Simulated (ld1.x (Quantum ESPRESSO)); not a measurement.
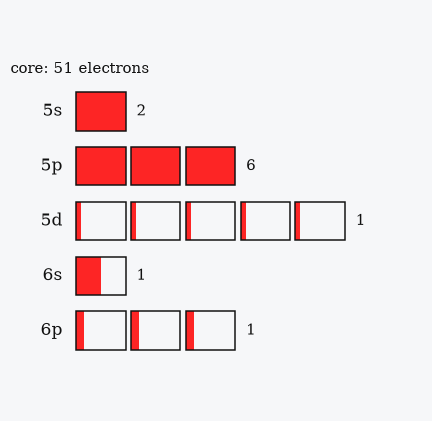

*The valence shells of the reference configuration: a box for each of the 2l + 1 orbitals, shaded by the share of the shell that is filled, with the electron count at the right.*

**Sm: pseudopotential generation**

System: samarium (Sm, Z = 62), core [Kr] 4d10 4f5, reference valence 5s2 5p6 5d1 6s1 6p1, valence charge 11.
Method: PAW potential, PBE, fully relativistic, made with ld1.x (Quantum ESPRESSO) 7.5.

## Input file
```
 &input
   title='Sm', zed=62., rel=2, dft='PBE', iswitch=3,
   config='[Xe] 4f5 5d1 6s1 6p1', rel_dist='average',
   nld=5, rlderiv=3.00, eminld=-6.0, emaxld=5.0, deld=0.02
 /
 &inputp
   pseudotype=3, lpaw=.true., tm=.true., lloc=-1, rcloc=2.35,
   nlcc=.false.,
   which_augfun='PSQ', rmatch_augfun_nc=.true.,
   file_pseudopw='Sm.UPF', file_wfcaegen='ae.wfc', file_wfcncgen='nc.wfc', file_beta='beta', file_chi='chi', file_wfcusgen='us.wfc'
 /
6
5S  1  0   2.00   0.00  2.00  2.70  0.0
6S  2  0   1.00   0.00  2.00  2.70  0.0
5P  2  1   6.00   0.00  2.10  2.40  0.0
6P  3  1   1.00   0.00  2.10  2.40  0.0
5D  3  2   1.00   0.00  2.50  2.75  0.0
5D  3  2   0.00   0.60  2.50  2.75  0.0
 &test
   configts(1)='5s2 5p6 5d1 6s1 6p1'
 /
```

Hardware: 1 CPU thread, shared host.

Launched with:
```bash
ld1.x < Sm.in > Sm.out
```

## Log
```
     Program LD1 v.7.5
     --------------------------- All-electron run ----------------------------

     Sm
     dirac relativistic calculation

     atomic number is 62.00
     dft =PBE   lsd =0 sic =0 latt =0  beta=0.20 tr2=1.0E-14
     Exchange-correlation= PBE
                           (   1   4   3   4   0   0   0)
     mesh =1259 r(mesh) =  99.27220 a.u. xmin = -7.00 dx = 0.01250
     1 Ry =  13.60569312 eV, c = 137.03599908

     n l j   nl                  e(Ry)          e(Ha)          e(eV)
     Spin orbit split results
     1 0 0.5 1S 1( 2.00)     -3428.0713     -1714.0357    -46641.2863
     2 0 0.5 2S 1( 2.00)      -560.3980      -280.1990     -7624.6031
     2 1 0.5 2P 1( 2.00)      -531.1581      -265.5790     -7226.7737
     2 1 1.5 2P 1( 4.00)      -486.8516      -243.4258     -6623.9529
     3 0 0.5 3S 1( 2.00)      -123.2952       -61.6476     -1677.5172
     3 1 0.5 3P 1( 2.00)      -110.7229       -55.3615     -1506.4624
     3 1 1.5 3P 1( 4.00)      -101.7528       -50.8764     -1384.4167
     4 0 0.5 4S 1( 2.00)       -24.9827       -12.4913      -339.9069
     4 1 0.5 4P 1( 2.00)       -20.1591       -10.0796      -274.2787
     4 1 1.5 4P 1( 4.00)       -18.1809        -9.0904      -247.3634
     3 2 1.5 3D 1( 4.00)       -79.9661       -39.9831     -1087.9945
     3 2 2.5 3D 1( 6.00)       -78.0187       -39.0093     -1061.4979
     5 0 0.5 5S 1( 2.00)        -3.5196        -1.7598       -47.8863
     5 1 0.5 5P 1( 2.00)        -2.1951        -1.0976       -29.8659
     5 1 1.5 5P 1( 4.00)        -1.9176        -0.9588       -26.0901
     4 2 1.5 4D 1( 4.00)       -10.2420        -5.1210      -139.3500
     4 2 2.5 4D 1( 6.00)        -9.8869        -4.9435      -134.5187
     4 3 2.5 4F 1( 2.14)        -0.6993        -0.3496        -9.5138
     4 3 3.5 4F 1( 2.86)        -0.6555        -0.3278        -8.9191
     5 2 1.5 5D 1( 0.40)        -0.2849        -0.1425        -3.8767
     5 2 2.5 5D 1( 0.60)        -0.2654        -0.1327        -3.6108
     6 0 0.5 6S 1( 1.00)        -0.3445        -0.1723        -4.6872
     6 1 0.5 6P 1( 0.33)        -0.1519        -0.0759        -2.0661
     6 1 1.5 6P 1( 0.67)        -0.1342        -0.0671        -1.8255
     Averaged results
     1 0     1S 1( 2.00)     -3428.0713     -1714.0357    -46641.2863
     2 0     2S 1( 2.00)      -560.3980      -280.1990     -7624.6031
     2 1     2P 1( 6.00)      -501.6204      -250.8102     -6824.8932
     3 0     3S 1( 2.00)      -123.2952       -61.6476     -1677.5172
     3 1     3P 1( 6.00)      -104.7428       -52.3714     -1425.0986
     4 0     4S 1( 2.00)       -24.9827       -12.4913      -339.9069
     4 1     4P 1( 6.00)       -18.8403        -9.4201      -256.3352
     3 2     3D 1(10.00)       -78.7976       -39.3988     -1072.0966
     5 0     5S 1( 2.00)        -3.5196        -1.7598       -47.8863
     5 1     5P 1( 6.00)        -2.0101        -1.0050       -27.3487
     4 2     4D 1(10.00)       -10.0290        -5.0145      -136.4513
     4 3     4F 1( 5.00)        -0.6743        -0.3371        -9.1740
     5 2     5D 1( 1.00)        -0.2732        -0.1366        -3.7172
     6 0     6S 1( 1.00)        -0.3445        -0.1723        -4.6872
     6 1     6P 1( 1.00)        -0.1401        -0.0700        -1.9057

     final scf error:  4.7E-15 reached in  31 iterations

     Etot =  -20868.608335 Ry,  -10434.304167 Ha, -283931.880905 eV

     Ekin =   22630.996201 Ry,   11315.498101 Ha,  307910.389383 eV
     Encl =  -51104.761042 Ry,  -25552.380521 Ha, -695315.695861 eV
     Eh   =    8077.142276 Ry,    4038.571138 Ha,  109895.119124 eV
     Exc  =    -471.985770 Ry,    -235.992885 Ha,   -6421.693551 eV

     normalization and overlap integrals

     s(1S/1S) =  1.000000  <r> =   0.0227  <r2> =    0.0007  r(max) =   0.0144
     s(2S/2S) =  1.000000  <r> =   0.0965  <r2> =    0.0110  r(max) =   0.0819
     s(2P/2P) =  1.000000  <r> =   0.0807  <r2> =    0.0080  r(max) =   0.0630
     s(2P/2P) =  1.000000  <r> =   0.0874  <r2> =    0.0093  r(max) =   0.0679
     s(3S/3S) =  1.000000  <r> =   0.2545  <r2> =    0.0742  r(max) =   0.2341
     s(3P/3P) =  1.000000  <r> =   0.2442  <r2> =    0.0693  r(max) =   0.2199
     s(3P/3P) =  1.000000  <r> =   0.2569  <r2> =    0.0766  r(max) =   0.2341
     s(4S/4S) =  1.000000  <r> =   0.5783  <r2> =    0.3775  r(max) =   0.5408
     s(4P/4P) =  1.000000  <r> =   0.5921  <r2> =    0.3990  r(max) =   0.5476
     s(4P/4P) =  1.000000  <r> =   0.6208  <r2> =    0.4383  r(max) =   0.5686
     s(3D/3D) =  1.000000  <r> =   0.2286  <r2> =    0.0616  r(max) =   0.1869
     s(3D/3D) =  1.000000  <r> =   0.2326  <r2> =    0.0636  r(max) =   0.1893
     s(5S/5S) =  1.000000  <r> =   1.3877  <r2> =    2.1650  r(max) =   1.2497
     s(5P/5P) =  1.000000  <r> =   1.5549  <r2> =    2.7421  r(max) =   1.3639
     s(5P/5P) =  1.000000  <r> =   1.6447  <r2> =    3.0706  r(max) =   1.4339
     s(4D/4D) =  1.000000  <r> =   0.6617  <r2> =    0.5080  r(max) =   0.5830
     s(4D/4D) =  1.000000  <r> =   0.6718  <r2> =    0.5235  r(max) =   0.5903
     s(4F/4F) =  1.000000  <r> =   0.9170  <r2> =    1.1043  r(max) =   0.6052
     s(4F/4F) =  1.000000  <r> =   0.9292  <r2> =    1.1372  r(max) =   0.6052
     s(5D/5D) =  1.000000  <r> =   2.7027  <r2> =    8.8842  r(max) =   1.9598
     s(5D/5D) =  1.000000  <r> =   2.7837  <r2> =    9.4434  r(max) =   2.0095
     s(6S/6S) =  1.000000  <r> =   4.0267  <r2> =   18.3769  r(max) =   3.4396
     s(6P/6P) =  1.000000  <r> =   5.2773  <r2> =   31.8853  r(max) =   4.4166
     s(6P/6P) =  1.000000  <r> =   5.5853  <r2> =   35.7011  r(max) =   4.6430

     ------------------------ End of All-electron run ------------------------

     --------------------- Generating PAW atomic setup --------------------

      Generating local potential from pseudized AE potential:
      Matching radius rcloc =   2.3500

      Local pseudo, rcloc= 2.335 Estimated cut-off energy=     4.57 Ry

      Computing core charge for PAW:

       r > 1.05 : true rho core
       r < 1.05 : rho core = a sin(br)/r    a=  18.83  b=   2.54

      Integrated core pseudo-charge :  10.80

     Fully relativistic calculation: |psi|^2

     Wfc 5S LC norm =  0.99974969 SC norm =  0.00025027 missing  0.00000004
     Speed at rcutus      0.285 a.u.,  v/c =  0.002080,  (v/c)^2 = -0.00000433

     Wfc 6S LC norm =  0.99997029 SC norm =  0.00002779 missing  0.00000193
     Speed at rcutus      0.455 a.u.,  v/c =  0.003320,  (v/c)^2 =  0.00001102

     Wfc 5P LC norm =  0.99980064 SC norm =  0.00019929 missing  0.00000007
     Speed at rcutus      0.326 a.u.,  v/c =  0.002379,  (v/c)^2 = -0.00000566

     Wfc 5P LC norm =  0.99982073 SC norm =  0.00017895 missing  0.00000032
     Speed at rcutus      0.265 a.u.,  v/c =  0.001934,  (v/c)^2 = -0.00000374

     Wfc 6P LC norm =  0.99998366 SC norm =  0.00001579 missing  0.00000054
     Speed at rcutus      0.226 a.u.,  v/c =  0.001646,  (v/c)^2 =  0.00000271

     Wfc 6P LC norm =  0.99998538 SC norm =  0.00001218 missing  0.00000245
     Speed at rcutus      0.162 a.u.,  v/c =  0.001184,  (v/c)^2 =  0.00000140

     Wfc 5D LC norm =  0.99992989 SC norm =  0.00007007 missing  0.00000004
     Speed at rcutus      0.506 a.u.,  v/c =  0.003695,  (v/c)^2 =  0.00001365

     Wfc 5D LC norm =  0.99993373 SC norm =  0.00006250 missing  0.00000378
     Speed at rcutus      0.514 a.u.,  v/c =  0.003754,  (v/c)^2 =  0.00001409
      Wfc-us  5S rcutus= 2.712  Estimated cut-off energy=     7.90 Ry
      Wfc-us  6S rcutus= 2.712  Estimated cut-off energy=    16.10 Ry
      Wfc-us  5P rcutus= 2.394  Estimated cut-off energy=    14.88 Ry
      Wfc-us  5P rcutus= 2.394  Estimated cut-off energy=    14.71 Ry
      Wfc-us  6P rcutus= 2.394  Estimated cut-off energy=    27.32 Ry
      Wfc-us  6P rcutus= 2.394  Estimated cut-off energy=    26.41 Ry
      Wfc-us  5D rcutus= 2.781  Estimated cut-off energy=    14.82 Ry
      Wfc-us  5D rcutus= 2.781  Estimated cut-off energy=    14.78 Ry
      Wfc-us  5D rcutus= 2.781  Estimated cut-off energy=    21.17 Ry
      Wfc-us  5D rcutus= 2.781  Estimated cut-off energy=    20.49 Ry

     Required augmentation: PSQ   radius:    2.750000

     Q pseudized with Bessel functions
     Expected ecutrho=      82.2682 due to l1=  1   l2=  2

 %%%%%%%%%%%%%%%%%%%%%%%%%%%%%%%%%%%%%%%%%%%%%%%%%%%%%%%%%%%%%%%%%%%%%%%%%%%%%%
     Error in routine new_paw_hamiltonian (1):
     negative rho
 %%%%%%%%%%%%%%%%%%%%%%%%%%%%%%%%%%%%%%%%%%%%%%%%%%%%%%%%%%%%%%%%%%%%%%%%%%%%%%

     stopping ...
```

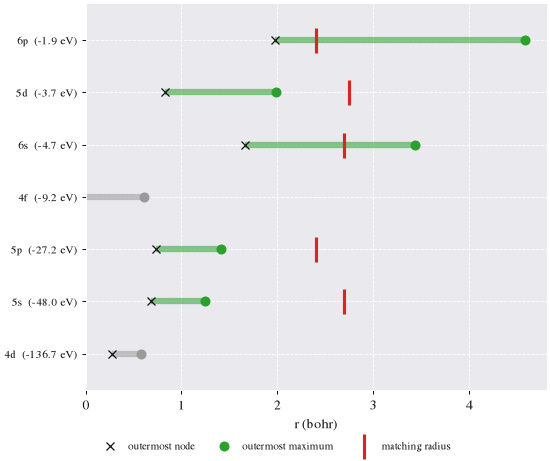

*Outer shells of the all-electron reference atom: each bar runs from the outermost node (or the nucleus) to the outermost maximum of u(r); the tick is the radius chosen for the pseudo-wave. Shells without a tick have no pseudo-wave of their own. Levels, nodes and maxima are from ld1.x, scalar-relativistic.*

- Radii against the shells: 5s: 2.70 bohr, outside the maximum; 5p: 2.40 bohr, outside the maximum; 6s: 2.70 bohr, between node and maximum; 5d: 2.75 bohr, outside the maximum; 6p: 2.40 bohr, between node and maximum.

## Outcome

```tsv
quantity	value
outcome	ended with an error
wall time	0.67 s
```

## What went wrong

The generator stopped with the message “new_paw_hamiltonian: negative rho”. In words: the spherical valence density built from the smooth waves and the augmentation charge turned negative at some radius. The open f shell is frozen into the core, so the potential fits one valence alone and carries no f magnetism.
